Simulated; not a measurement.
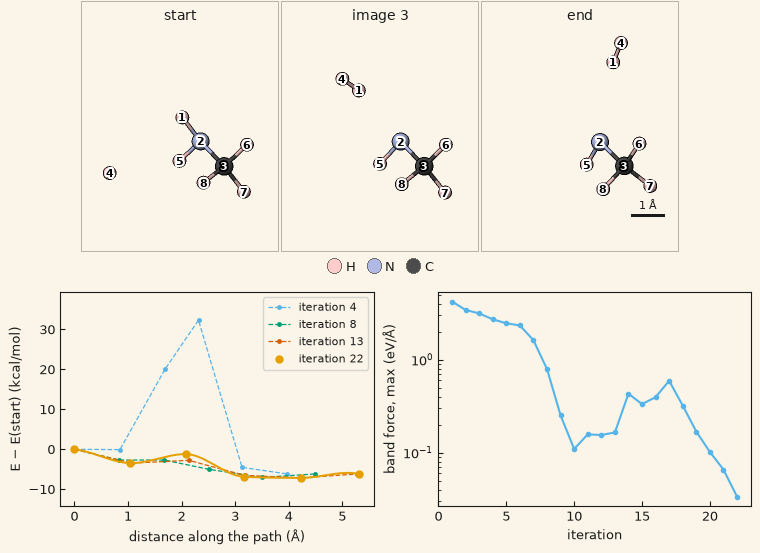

NEB run on CH₆N (multiplicity 2), made up of CH$_{5}$N and H. Images are numbered from 0 (start) to 5 (end). The plot follows the band through its iterations. A ball-and-stick model, seen from a free direction.

These are results of an electronic-structure code, UKS BLYP-D4/def2-SVP, not measurements.

Input file:
```yaml
crystal:
  periodic: [false, false, false]
  atoms:
    - {symbol: H, position_ang: [-1.007435, 0.589609, 0.825689]}
    - {symbol: N, position_ang: [-0.534519, 0.812326, -0.040775]}
    - {symbol: C, position_ang: [0.792364, 0.221436, -0.067765]}
    - {symbol: H, position_ang: [-1.647831, -2.321433, 0.306577]}
    - {symbol: H, position_ang: [-1.106094, 0.441744, -0.789064]}
    - {symbol: H, position_ang: [1.393595, 0.644660, 0.740160]}
    - {symbol: H, position_ang: [1.287221, 0.485432, -1.005084]}
    - {symbol: H, position_ang: [0.822598, -0.873773, 0.030261]}
basis:
  gaussian: {orbitals: def2-SVP}
magnetization: {spin_polarized: true, initial_magnetization: 1}
hamiltonian: {xc: {name: BLYP}, dispersion: d4}
neb:
  images: 4
  climbing: true
  max_iterations: 25
  initial_path: idpp
  max_displacement: 0.1
  final_atoms:
    - {symbol: H, position_ang: [-1.701049, -0.961364, 1.172772]}
    - {symbol: N, position_ang: [-0.511348, 0.427231, -0.664470]}
    - {symbol: C, position_ang: [0.851305, 0.258410, -0.269410]}
    - {symbol: H, position_ang: [-1.828081, -1.393344, 1.771339]}
    - {symbol: H, position_ang: [-0.513367, 1.014465, -1.503716]}
    - {symbol: H, position_ang: [0.919776, -0.362355, 0.625868]}
    - {symbol: H, position_ang: [1.334825, 1.226017, -0.064391]}
    - {symbol: H, position_ang: [1.447839, -0.209059, -1.067992]}
```

Launched with:
```bash
dft run in.yaml --threads 2 --pin off --events-out ev --progress --plain --max-ram 4352MiB
```

Question: Did the band converge, and can the barrier be trusted?

Answer: The run is converged, with reservations. The band converged in 22 iterations. The largest component of the band force went from 4.2 to 0.034 eV/Å. The largest force component is 0.69 eV/Å at the start and 0.76 eV/Å at the end; unless such forces sit on atoms held in place, that end is no minimum, and the barrier measured from it can be far off. The first iteration put the highest image at 63.5 kcal/mol. Relative to the start the highest point is image 0 at 0.0 kcal/mol and the end lies at −6.2 kcal/mol, but the profile dips to −7.2 kcal/mol at image 4 on the way, so an end point isn't at the bottom of its valley along this path.

Limits of the set-up: the start holds two separate molecules, 2.9 Å apart at their closest, whose relative position is a soft coordinate.

Time and hardware: the run behind this (8 atoms in its input) took 1.9 min of wall time on 2 threads of Arm Neoverse V1. The host was shared with other jobs. The program was a development build.
